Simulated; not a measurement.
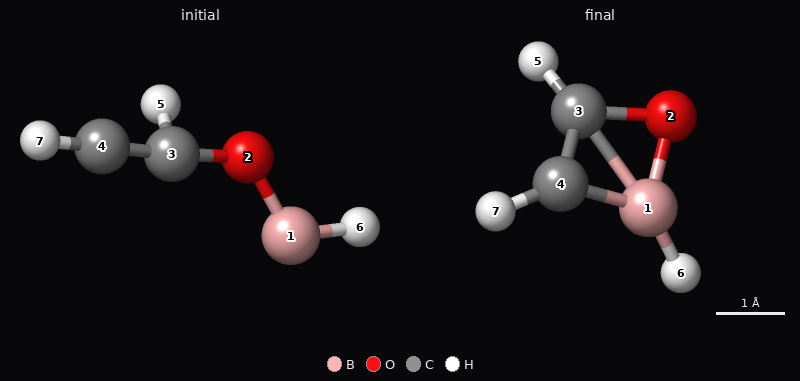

The structure of C2H3BO before (left) and after (right) a relaxation, at one scale.

A ball-and-stick model, seen at a tilt.



Computed with an electronic-structure code, RKS PBE-D4/def2-SVP. Settings: force threshold 0.03 eV/Å; at most 250 steps.

### Summarise the run.

The largest move after the best rigid fit is that of H6, 1.51 Å. Largest moves by element: H 1.51 Å, C 1.05 Å, B 0.97 Å, O 0.70 Å. Near-neighbour distances that change, for instance: B1–C4 3.466 → 1.542 Å, B1–C3 2.350 → 1.773 Å, C3–C4 1.196 → 1.369 Å, O2–C3 1.299 → 1.405 Å. New bonds form, among them: B1–C4 (3.47 → 1.54 Å). Among the angles between lasting bonds that change: O2–C3–C4 176.7° → 105.9°, C3–C4–H7 179.3° → 129.2°, B1–O2–C3 123.4° → 76.9°. Among other motions, torsion angles change about B1–O2 by about 35°. Over 22 accepted moves (23 points after the start) the energy falls by 7.587 eV. The largest force component goes from 5.1 to 0.01 eV/Å. The line search rejected the trial step at point 19 of the run, counted from 0. Cost: 28 s on 2 threads of Intel Xeon Platinum 8259CL @ 2.50GHz, on a shared host.
